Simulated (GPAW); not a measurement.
# Mean inner potential of MnS from a slab

MnS (space group Fm3̄m, No. 225), a = 5.041 Å. An unrelaxed 10.1 Å thick slab with its faces normal to [001] was run with PBE in GPAW. The curves are averages over planes parallel to the faces: above, the electron density less that of free spherical atoms; below, what this does to the electrostatic potential. Grey lines mark the atomic planes; the vacuum lies on both sides. The run is spin-polarised and started ferromagnetic.

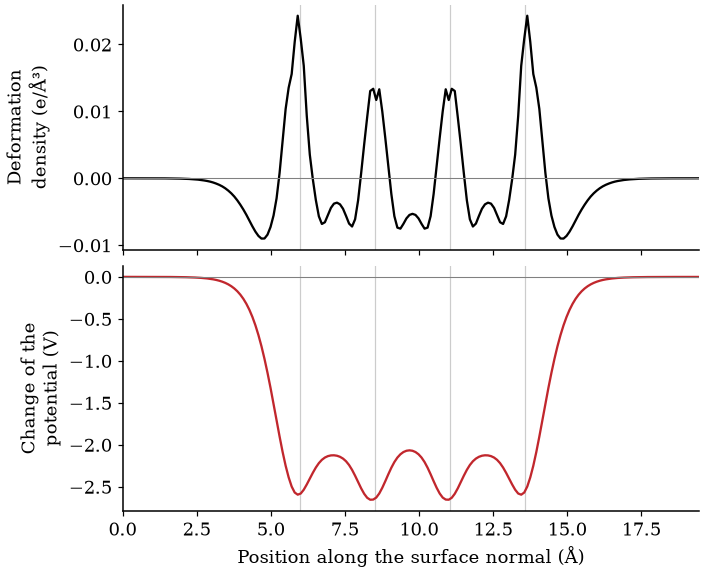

Averaged over the slab the potential changes by −2.27 V. Superposed free atoms alone have a mean inner potential of 18.45 V, so the slab comes to 16.18 V. The inner potential measures how far the electron clouds reach out, and bonding draws them in.

Values given without a source come from calculations.

Measured cost of the runs behind these results (GPAW, PBE, spin-polarised, MnS, cutoff 450 eV), all on 4 MPI ranks of Arm Neoverse V2, shared host:

| run | atoms | k-mesh | wall time |
| --- | --- | --- | --- |
| SCF and density | 2 | 6×6×6 | 6 s |
| slab of the crystal | – | 4×4×1 | 5.1 min |
